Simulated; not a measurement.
**One crystal, many levels of theory: Te2Pt (1T monolayer)**

Wanted: a ladder of band gaps for Te2Pt (1T monolayer), from density functionals to G0W0.

Method: density functionals, hybrids and G0W0, plane waves, PAW.

### Step 1. Starting point

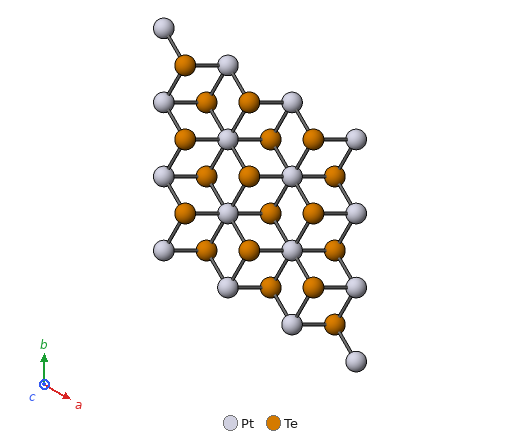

Start, viewed from above; platinum light grey, tellurium orange. 3×3×1 cells are drawn. Some periodic images of atoms are drawn too.

The cell holds 3 atoms: 1 Pt and 2 Te. Its edges and angles: a = 3.930 Å, b = 3.930 Å, c = 28.800 Å, α = 90.0°, β = 90.0°, γ = 120.0°. Vacuum lies along c.

The structure was relaxed with PBEsol-D3(BJ). At the settings of the band run the largest force is still 0.05 eV/Å. The runs that relaxed it are not among those shown. Spin-orbit coupling is left out unless a step names it. The Coulomb interaction is cut off across the vacuum.

The logs state that the PAW files were generated under PBE.

### Step 2. PBEsol on the 6×6×1 mesh

Levels along a band path and on the mesh show where this functional puts the band edges.

This step: DFT, PBEsol, plane waves, PAW; PAW set soft_1.

input.yaml

```yaml
crystal:
  lattice:
    - [3.9298298494, 0.0, 0.0]
    - [-1.9649149247, 3.4033324822, 0.0]
    - [0.0, 0.0, 28.8]
  atoms:
    - { symbol: Pt, position: [0.0, 0.0, 0.5] }
    - { symbol: Te, position: [0.3333333333, 0.6666666667, 0.5483629656] }
    - { symbol: Te, position: [0.6666666667, 0.3333333333, 0.4516370344] }
  periodic: [true, true, false]
kpoints:
  mp_grid: { grid: [6, 6, 1] }
  band_path:
    path:
      - [0, 0, 0]
      - [0.5, 0, 0]
      - [0.3333333333333, 0.3333333333333, 0]
      - [0, 0, 0]
    npoints: 10
hamiltonian:
  xc: pbesol
  pseudopotentials: { kind: paw, paw: { folder: soft_1 }, xc_functional: pbe }
scf:
  occupations: { method: fermi_dirac, width: 0.02 }
  n_extra_bands: 5
output:
  eigenvalues: true
  forces: true
  stress: true
  write_density: true
  write_potential: true
  elf: true
  volumetric_format: npy
```

Run with:

```bash
$ dft run input.yaml --threads 4 --pin off --max-ram 17510MiB --backend cpu --events-out ev --progress --plain --runs-dir out
```

Numbers of over 12 decimals in the logs are rounded to 6 here.

Output:

```text
scf.n_extra_bands = 5 over 25 filled bands (N_el = 50.0): the run solves 30 bands
Engine: dft, aarch64-unknown-linux-gnu
Pseudopotentials: kind: paw
Pseudopotential: Pt, paw, valence charge 18, recommended cutoff 420 eV (normal), soft_1/Pt.paw
Pseudopotential: Te, paw, valence charge 16, recommended cutoff 420 eV (normal), soft_1/Te.paw
Functional definition: PBEsol
  exchange = pbesol_x
  correlation = pbesol_c
Crystal: 3 atoms, lattice volume = 385.186 Å³
Basis set: ecut = 420 eV, 7609 PW (Γ), exchange–correlation on 54×54×400 points (8 copies of the dense FFT grid, shifted against one another)
Bands: 30, of which v1, the nominal top of the filled ones, is band 25 counted from 1 (24 counted from 0)
Symmetry: 12 space group operations
Space group: P-3m1 (ITA 164), of the structure as read, at distance tolerance 7.3e-5 Å
k-points: 7 of 36
Non-local potential: Pt, projectors of the file, l = 0: 3, l = 1: 2, l = 2: 2, l = 3: 1
Non-local potential: Te, projectors of the file, l = 0: 2, l = 1: 2, l = 2: 2, l = 3: 1
PAW form: soft (Blöchl's): semilocal exchange-correlation on the pseudo side does not see the compensation charge
PAW frozen core: Pt, regenerated for the run's functional, and the local potential with it (the file was generated under x = pbe(κ = 0.804, μ = 0.219515), c = pbe(β = 0.066725))
PAW frozen core: Te, regenerated for the run's functional, and the local potential with it (the file was generated under x = pbe(κ = 0.804, μ = 0.219515), c = pbe(β = 0.066725))
PAW one-centre angular grid: Pt, 590 points (default); XC on 64 Gauss nodes
PAW one-centre angular grid: Te, 590 points (default); XC on 64 Gauss nodes
Initial density: superposition of atomic densities (neutral atoms: chi_scale 0, normalization atom)
Initial wavefunctions: pseudopotential atomic-orbital guess
Functional: x = pbesol(κ = 0.804, μ = 0.123457), c = pbesol(β = 0.046)
SCF iter   1: F=—  HF=-26190.066351 eV  |F-HF|=—  |Δ(HF+E_count)|=         —  Δρ=2.66e-2  dr2=2.53e0  ethr=3.10e-3  ⟨swp⟩=17.3  Hψ=1564  notcnv=0
preconditioner: auto → Resta (q_TF=auto, 1.941 Å⁻¹)  ε∞=2.1  [insulator: Δε(μ)=1.273 eV  Ē_g=8.527 eV  σ=0.020 eV  W_gap=1.00  n_scr=46 (ndim 8)  ℏωp=8.9 eV  f_vac=0.760  D(μ)=0.00/eV (n_scr^D=0)  ε∞_Penn≈2.1  vacuum switching on, ρ_ref=5.3e-3 e/Å³]
SCF iter   2: F=—  HF=-26189.825710 eV  |F-HF|=—  |Δ(HF+E_count)|=   2.41e-1  Δρ=1.39e-2  dr2=1.64e0  ethr=3.10e-3  ⟨swp⟩=4.0  Hψ=570  notcnv=0  defer=7
SCF iter   3: F=—  HF=-26189.532829 eV  |F-HF|=—  |Δ(HF+E_count)|=   2.93e-1  Δρ=6.89e-3  dr2=9.20e-2  ethr=3.10e-3  ⟨swp⟩=3.0  Hψ=361  notcnv=0  defer=2
SCF iter   4: F=—  HF=-26189.513398 eV  |F-HF|=—  |Δ(HF+E_count)|=   1.94e-2  Δρ=1.30e-3  dr2=4.32e-3  ethr=1.84e-4  ⟨swp⟩=3.4  Hψ=406  notcnv=0  defer=3
SCF iter   5: F=—  HF=-26189.513299 eV  |F-HF|=—  |Δ(HF+E_count)|=   9.88e-5  Δρ=2.65e-4  dr2=1.94e-4  ethr=8.64e-6  ⟨swp⟩=4.3  Hψ=544  notcnv=0  defer=3
SCF iter   6: F=—  HF=-26189.513342 eV  |F-HF|=—  |Δ(HF+E_count)|=   4.26e-5  Δρ=7.08e-5  dr2=2.74e-5  ethr=3.89e-7  ⟨swp⟩=3.9  Hψ=545  notcnv=0  defer=3
SCF iter   7: F=—  HF=-26189.513333 eV  |F-HF|=—  |Δ(HF+E_count)|=   9.16e-6  Δρ=1.28e-5  dr2=7.81e-7  ethr=5.48e-8  ⟨swp⟩=3.3  Hψ=425  notcnv=0  defer=3
SCF iter   8: F=-26189.513334 eV  HF=-26189.513334 eV  |F-HF|=2.37e-8  |Δ(HF+E_count)|=   9.31e-7  Δρ=2.61e-6  dr2=2.03e-8  ethr=2.00e-10  ⟨swp⟩=25.0  Hψ=2264  notcnv=0
SCF 1 converged in 8 iterations: F = -26189.513334 eV  dr2 = 2.03e-8
[...]
NSCF: frozen V_eff on 31 k-points
WARN: The output density's exchange-correlation potential varies sharply where the density is thin. Do not read a vacuum level from v_tot or v_xc, or from such a field of the output density. On a cell that repeats whose density bears no net charge and no dipole along the vacuum's axis use v_es (v_loc + v_h of the components); under efield.dipole_correction with no amplitude use v_es + v_field, which holds any externa [...]
SCF converged after 8 iterations
Free energy (F): -26189.513334 eV
Harris-Foulkes:  -26189.513334 eV  (|F-HF|=2.37e-8)
Internal energy: -26189.513334 eV  (E = F + TS)
E sigma→0 (E₀):  -26189.513334 eV
Fermi energy:    -4.247591 eV
--- Per-component energies (eV) ---
  E_band       = -1599.700693
  E_kinetic    = 943.787093
  E_local      = -103123.521916  (includes V_loc(G=0)·N_el)
  E_nonlocal   = 343.057731
  E_hartree    = 50913.060954
  E_xc         = -474.812816
  E_vxc        = -475.674709  (∫ρ·V_xc dr)
  E_paw        = -18533.506432  (= ΣΔE_a)
  E_vpaw       = -1113.467504  (= ΣTr[D̂ρ^β])
  E_aug_tail   = 0.001266  (compensation charges beyond the density's cutoff)
  E_ewald      = 43741.384133
  E_core_change = 1.036654  (= ΣΔE_core)
  E_smearing   = -0.000000  (= −TS)
  E_closure    = -0.000000  (closes the sum)
  Σ components = -26189.513334   (vs F -26189.513334, Δ=0.00e0)
--- Forces (eV/Å), atoms counted from 1 ---
  atom   1  Pt     0.00000000    -0.00000000     0.00000000
  atom   2  Te    -0.00000000     0.00000000     0.05303801
  atom   3  Te    -0.00000000     0.00000000    -0.05303801
  max |Σ_I F_I| component: 5.78e-19 eV/Å
--- 2D stress c σ (N/m, compression-positive) ---
        1.081074      -0.000000       0.000000
       -0.000000       1.081074       0.000000
        0.000000       0.000000       0.000000
  P = ½ c Tr σ = 1.0811 N/m
--- Band table (eV; the first three rows and the last of 7) ---
  k-point 0: bands = [... 21 lower, -6.8089, -5.5428, -4.6856, -4.6856, -2.2401, -2.2401, -0.8398 (-0.8408°), -0.7200, ... 1 higher]
  k-point 1: bands = [... 21 lower, -7.3015, -5.5247, -5.1351, -4.9987, -3.7463, -2.5884, -0.2405, -0.1250, ... 1 higher]
  k-point 2: bands = [... 21 lower, -7.7489, -6.8127, -6.0338, -5.8302, -3.5048, -2.6528, -1.3512, 0.5199, ... 1 higher]
  k-point 6: bands = [... 21 lower, -8.0420, -7.4836, -6.4959, -6.4959, -3.7171, -3.7171, -0.3516, 1.8436, ... 1 higher]
  ° read free of the cell's end (the report's vacuum.weakly_bound_levels)
```

It took 3.9 s on 4 threads of Arm Neoverse V1, shared host; peak memory 0.68 GiB.

Reading the cycles: dr2 is the Hartree energy of the density residual (eV), the measure of convergence; HF is the Harris–Foulkes estimate of the energy, which meets the free energy F at convergence.

This step gave:

* filled bands: 25
* gap: 0.6119 eV
* valence top at: Γ
* conduction bottom at: k = (0.233, 0.233, 0.000)
* least direct gap: 1.164 eV
* cell height: 28.80 Å
* thickness between outer atoms: 2.786 Å
* ionisation potential (top face): 4.685 eV
* electron affinity (top face): 4.074 eV

Over mesh and path the gap is 0.612 eV, from k = Γ to k = (0.233, 0.233, 0.000). The least direct gap found is 1.164 eV, at k = (0.200, 0.000, 0.000). On the 6×6×1 mesh alone the same run gives 0.913 eV, so that mesh misses an edge of PBEsol: 0.913 − 0.612 = +0.301 eV. The program's warnings for this run: xc potential rough in thin density.

### Step 3. PBEsol+SOC on the 6×6×1 mesh

This run has two-component orbitals with spin-orbit coupling.

This step: DFT, PBEsol with spin-orbit coupling, plane waves, PAW; PAW set soft_1.

input.yaml, the sections that differ from step 2:

```yaml
kpoints:
  mp_grid: { grid: [6, 6, 1] }
  band_path:
    path:
      - [0.0, 0.0, 0.0]
      - [0.5, 0.0, 0.0]
      - [0.3333333333, 0.3333333333, 0.0]
      - [0.2333333333, 0.2333333333, 0.0]
      - [0.2, 0.0, 0.0]
    npoints: 1
hamiltonian:
  xc: pbesol
  pseudopotentials: { kind: paw_fr, paw: { folder: soft_1 }, xc_functional: pbe }
scf:
  occupations: { method: fermi_dirac, width: 0.02 }
  n_extra_bands: 10
magnetization:
  noncollinear: true
  spin_orbit: true
# crystal, output: as in step 2
```

Output:

```text
[...]
non-collinear run that drives no moment, with spin-orbit: no starting moment large enough to seed its density (crystal.atoms[].spin), no starting occupations that ask for one, no magnetisation constraint and no magnetic field, so the semilocal B_xc is pinned to zero
Crystal: 3 atoms, lattice volume = 385.186 Å³
Basis set: ecut = 420 eV, 7609 PW (Γ), exchange–correlation on 54×54×400 points (8 copies of the dense FFT grid, shifted against one another)
Bands: 60, of which v1, the nominal top of the filled ones, is band 50 counted from 1 (49 counted from 0)
Symmetry: 12 space group operations + 12 with time reversal
[...]
k-points: 7 of 36
Projection manifold: j_resolved (fully-relativistic pseudo-atomic orbitals)
[...]
--- Forces (eV/Å), atoms counted from 1 ---
  atom   1  Pt     0.00000000     0.00000000     0.00000000
  atom   2  Te    -0.00000000    -0.00000000     0.05897392
  atom   3  Te     0.00000000     0.00000000    -0.05897392
  max |Σ_I F_I| component: 5.78e-28 eV/Å
--- 2D stress c σ (N/m, compression-positive) ---
        1.160530      -0.000000       0.000000
       -0.000000       1.160530       0.000000
        0.000000       0.000000       0.000000
  P = ½ c Tr σ = 1.1605 N/m
--- Band table (eV; the first three rows and the last of 7) ---
  k-point 0: bands = [... 46 lower, -4.8547, -4.8547, -4.2737, -4.2737, -2.3842, -2.3842, -2.1035, -2.1035, ... 6 higher]
  k-point 1: bands = [... 46 lower, -5.1426, -5.1426, -4.7623, -4.7623, -3.7279, -3.7279, -2.5930, -2.5930, ... 6 higher]
  k-point 2: bands = [... 46 lower, -6.2714, -6.2714, -5.5807, -5.5807, -3.5041, -3.5041, -2.6447, -2.6447, ... 6 higher]
  k-point 6: bands = [... 46 lower, -6.4665, -6.4665, -6.3901, -6.3901, -3.7458, -3.7458, -3.6768, -3.6768, ... 6 higher]
  ° read free of the cell's end (the report's vacuum.weakly_bound_levels)
[key lines of the parts left out:]
SCF converged after 8 iterations
Magnetization: |M| = 0.0000 μB,  M = (+0.0000, +0.0000, +0.0000) μB
Free energy (F): -26228.759385 eV
Fermi energy:    -4.050247 eV
```

Elapsed: 18 s, on 4 threads; peak memory 1.5 GiB; 67 s of CPU time.

This step gave:

| Property | Result |
| --- | --- |
| gap | 0.2093 eV |
| valence top at | Γ |
| conduction bottom at | k = (0.233, 0.233, 0.000) |
| least direct gap | 0.9045 eV |
| cell height | 28.80 Å |
| thickness between outer atoms | 2.786 Å |
| ionisation potential (top face) | 4.274 eV |
| electron affinity (top face) | 4.064 eV |

Over mesh and listed points the gap is 0.209 eV, from k = Γ to k = (0.233, 0.233, 0.000). The least direct gap found is 0.904 eV, at k = (0.200, 0.000, 0.000). PBEsol+SOC against PBEsol: 0.209 − 0.612 = −0.403 eV, with the same mesh, set of files (read in its fully relativistic form for the spin-orbit run) and cutoff, and both edges at the same k points. The spin-orbit run sees mesh and listed points alone, so its gap is an upper bound: the coupling can move an edge off these points, and the change over the zone, its sign included where it is small, is not known.

### Step 4. HSE06 on the 3×3×1 mesh

HSE06 mixes in a quarter of exact exchange at short range.

This step: DFT, HSE06, plane waves, PAW; PAW set soft_1.

input.yaml

```yaml
crystal:
  lattice:
    - [3.9298298494, 0.0, 0.0]
    - [-1.9649149247, 3.4033324822, 0.0]
    - [0.0, 0.0, 28.8]
  atoms:
    - { symbol: Pt, position: [0.0, 0.0, 0.5] }
    - { symbol: Te, position: [0.3333333333, 0.6666666667, 0.5483629656] }
    - { symbol: Te, position: [0.6666666667, 0.3333333333, 0.4516370344] }
  periodic: [true, true, false]
kpoints:
  mp_grid: { grid: [3, 3, 1] }
  band_path:
    path:
      - [0.0, 0.0, 0.0]
      - [0.5, 0.0, 0.0]
      - [0.3333333333, 0.3333333333, 0.0]
      - [0.2333333333, 0.2333333333, 0.0]
      - [0.2, 0.0, 0.0]
    npoints: 1
hamiltonian:
  xc: hse06
  pseudopotentials: { kind: paw, paw: { folder: soft_1 } }
scf:
  occupations: { method: fixed }
  n_extra_bands: 5
output:
  eigenvalues: true
```

Output:

```text
[...]
davidson cushion auto → on  (no smearing: the cushion is to keep the highest requested band from converging to the state above it; pin scf.eigensolver.cushion to override)
Crystal: 3 atoms, lattice volume = 385.186 Å³
Basis set: ecut = 420 eV, 7609 PW (Γ)
Bands: 30, of which v1, the nominal top of the filled ones, is band 25 counted from 1 (24 counted from 0)
Symmetry: 12 space group operations
[...]
k-points: 3 of 9
[...]
Internal energy: -26497.145177 eV  (E = F + TS)
E sigma→0 (E₀):  -26497.145177 eV
Fermi energy:    -4.798329 eV
[...]
--- Band table (eV) ---
  k-point 0: bands = [... 21 lower, -7.3975, -5.6585, -4.7983, -4.7983, -1.8447, -1.8447, -0.6125, -0.3862, ... 1 higher]
  k-point 1: bands = [... 21 lower, -8.4350, -7.3285, -6.3751, -6.0918, -3.1506, -2.2356, -0.7556, 0.8338, ... 1 higher]
  k-point 2: bands = [... 21 lower, -9.0273, -7.8347, -7.0787, -7.0787, -3.3492, -3.3492, 0.3009, 2.3285, ... 1 higher]
  the weakly bound empty levels are not read free of the cell's end (exact_exchange)
[key lines of the parts left out:]
Free energy (F): -26497.145177 eV
```

Wall time 50 s (4 threads); peak memory 2.4 GiB; 3 min of CPU time.

This step gave:

| Property | Result |
| --- | --- |
| gap | 1.032 eV |
| valence top at | Γ |
| conduction bottom at | k = (0.233, 0.233, 0.000) |
| least direct gap | 1.625 eV |
| ionisation potential (top face) | 4.798 eV |
| electron affinity (top face) | 3.767 eV |
| exact-exchange fraction | 0.25 |

Over mesh and listed points the gap is 1.032 eV, from k = Γ to k = (0.233, 0.233, 0.000). The least direct gap found is 1.625 eV, at k = (0.200, 0.000, 0.000). On the 3×3×1 mesh alone the same run gives 1.449 eV, so that mesh misses an edge of HSE06: 1.449 − 1.032 = +0.417 eV. HSE06 against PBEsol: 1.032 − 0.612 = +0.420 eV. The runs also differ in mesh (6×6×1 and 3×3×1), so how much of this comes from the functional alone is not known.

### Step 5. G0W0@PBEsol, 6×6×1 mesh, 458 empty bands, screening to 65 eV, PAW set soft_1 files

G0W0 replaces the xc potential by a self-energy built once from the orbitals of the start. Levels are corrected in the window of bands that the input names, at points of the mesh.

This step: G0W0 on PBEsol, plane waves, PAW; PAW set soft_1.

input.yaml

```yaml
crystal:
  lattice:
    - [3.9298298494, 0.0, 0.0]
    - [-1.9649149247, 3.4033324822, 0.0]
    - [0.0, 0.0, 28.8]
  atoms:
    - { symbol: Pt, position: [0.0, 0.0, 0.5] }
    - { symbol: Te, position: [0.3333333333, 0.6666666667, 0.5483629656] }
    - { symbol: Te, position: [0.6666666667, 0.3333333333, 0.4516370344] }
  periodic: [true, true, false]
kpoints:
  mp_grid: { grid: [6, 6, 1] }
hamiltonian:
  xc: pbesol
  pseudopotentials: { kind: paw, paw: { folder: soft_1 }, xc_functional: pbe }
scf:
  occupations: { method: fixed }
  convergence: { dr2_threshold: 1.0e-10 }
gw:
  n_empty_bands: 458
  ecut_chi: 65.0
  qp_bands: [v2, c2]
  qp_kpoints: band_edges
  screening: { model: contour_deformation }
```

Output:

```text
[...]
Crystal: 3 atoms, lattice volume = 385.186 Å³
Basis set: ecut = 420 eV, 7609 PW (Γ)
Bands: 30, of which v1, the nominal top of the filled ones, is band 25 counted from 1 (24 counted from 0)
Symmetry: 12 space group operations
[...]
k-points: 7 of 36
[...]
1    27     -2.5883   -14.8384    -3.0856   -18.4271  0.6670    -2.0735    -2.0852  root
[...]
6    24     -6.4958   -23.5545     3.1209   -20.2973  0.6632    -6.6332    -6.6321  root
     6    25     -6.4958   -23.5545     3.1209   -20.2973  0.6632    -6.6332    -6.6321  root
     6    26     -3.7171   -14.0040    -2.8165   -17.2751  0.6956    -3.2484    -3.2625  root
     6    27     -3.7171   -14.0040    -2.8165   -17.2751  0.6956    -3.2484    -3.2625  root
[key lines of the parts left out:]
SCF converged after 10 iterations
Free energy (F): -26189.513333 eV
Fermi energy:    -4.685559 eV
```

Elapsed: 2.7 min, on 4 threads; peak memory 3.1 GiB; 11 min of CPU time.

Numbers from this step:

```
bands summed                                    : 483
plane waves in the screening matrix             : 475
G0W0 gap over the corrected points              : 1.450 eV
k of the valence top                            : 0, 0, 0
k of the conduction bottom                      : 0.1667, 0.1667, 0
starting gap on the mesh                        : 0.9130 eV
Z at the valence top                            : 0.7034
Z at the conduction bottom                      : 0.7014
least direct G0W0 gap over the corrected points : 1.844 eV
```

Over 6 of 7 irreducible mesh points the G0W0 gap is 1.450 eV, from k = Γ to k = (0.167, 0.167, 0.000). The PBEsol gap of this run on the mesh is 0.913 eV. The two states that bound the G0W0 gap lie that far apart at the start, so the correction of the gap is 1.450 − 0.913 = +0.537 eV.

[end of part 1 of 2]

[Paths, hosts, dates, memory and timing lines, banners, echoed tables and standing remarks are left out of the program output.]

[Logs are printed without paths, hosts, clocks, repeated set-up lines and the standing remarks that a program may print on its own settings, such as how far it seeks lower states.]

[Runs of the session that timed out or met a known fault of the program may be left out.]

[Cells called generated may have been cut or substituted from an entry of the Crystallography Open Database or the Materials Project.]

[Hosts, paths, dates, database ids (printed as entryN), source tags and the programs' standing remarks are cut or masked in the printed files.]
